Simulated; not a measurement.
# Density of states of glassy 76SiO₂-24MgO (mol %)

Glassy 76SiO₂-24MgO (mol %). The cell has 94 atoms. It was melted and quenched with a classical force field, then relaxed with the functional used here. A PBE calculation by the program (a plane-wave cutoff of 420 eV and the Γ point alone). The curves show what each element contributes.

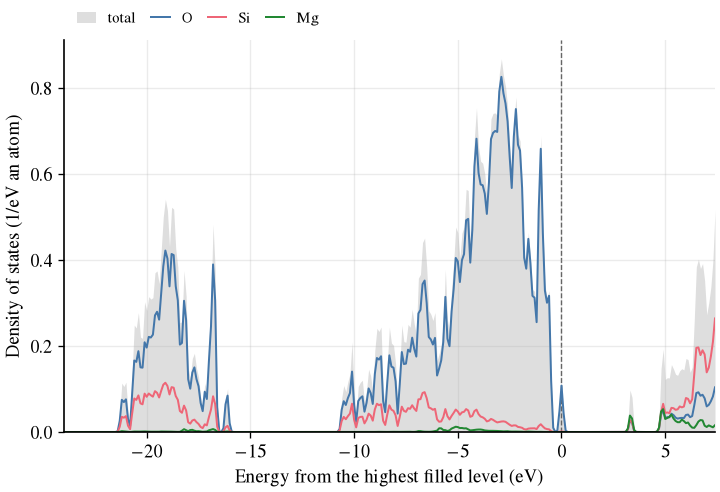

Filled and empty levels are 3.3 eV apart. Only the Γ point was run; other k-points may narrow this a little. The uppermost 1.5 eV of filled states are almost all O p. The coloured curves come from projections on atomic orbitals, which miss part of the empty states. The lone peak at 3.3 eV is a single level: the Γ point catches only the bottom of that band, and more k-points would fill the empty stretch above it. PBE as a rule gives too small a gap. This cell is one sample of the disorder; single levels at the edges of the gap, and with them its width, differ from sample to sample.

Cost of the run (SCF and DOS, PBE, Mg4Si13O30, 94 atoms, k-mesh 1×1×1, cutoff 420 eV): 25 s of wall time on 4 threads of Arm Neoverse V2, shared host.
